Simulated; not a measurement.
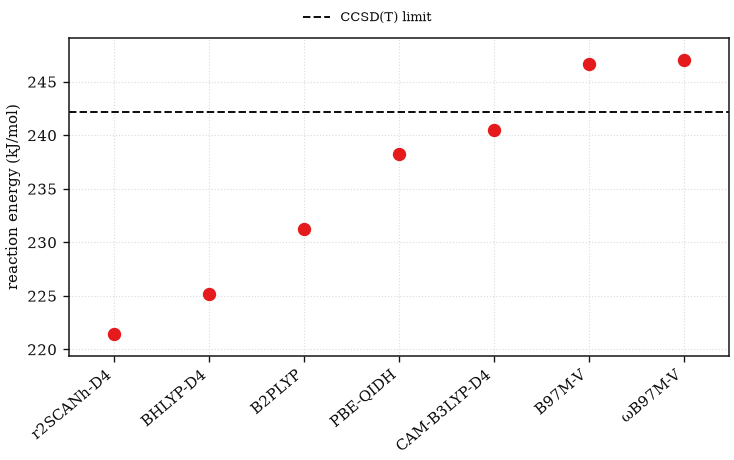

Electronic reaction energy of CH₇BOSi (OCB[SiH3]) → CH₂ ([CH2]) [triplet] + BSiH₅O (OB[SiH3]) (SMILES in brackets) at several levels (functionals in def2-TZVPP unless a basis is named), isolated molecules at PBE0-D4 triple-zeta geometries, minima by their frequencies, no zero-point or thermal terms. The line is frozen-core CCSD(T) at the basis limit (MP2 extrapolated from triple and quadruple zeta, plus CCSD(T) less MP2 in a smaller set). B2PLYP and PBE-QIDH hold a correlation term that converges slowly with the basis, so part of the distance to the limit is basis error. No dispersion term is added to B2PLYP and PBE-QIDH. The limit lies 13.0 kJ/mol from CCSD(T)/def2-TZVPP, so the line itself is uncertain by a part of that.

### Which level comes closest to the line (CCSD(T) limit), and which misses most?

Closest CAM-B3LYP-D4 (240.5 kJ/mol), against 242.2 kJ/mol; farthest r2SCANh-D4 (221.5 kJ/mol).

### What do zero-point energy and temperature add?

Zero-point change −22.0 kJ/mol; at 298.15 K and 1 bar the CCSD(T) limit plus thermal terms gives an enthalpy of reaction of 225.3 and a free energy of 179.8 kJ/mol (harmonic PBE0-D4 modes, ideal gas).

Note: one conformer of each flexible molecule; other spin states of the triplet species weren't compared here.
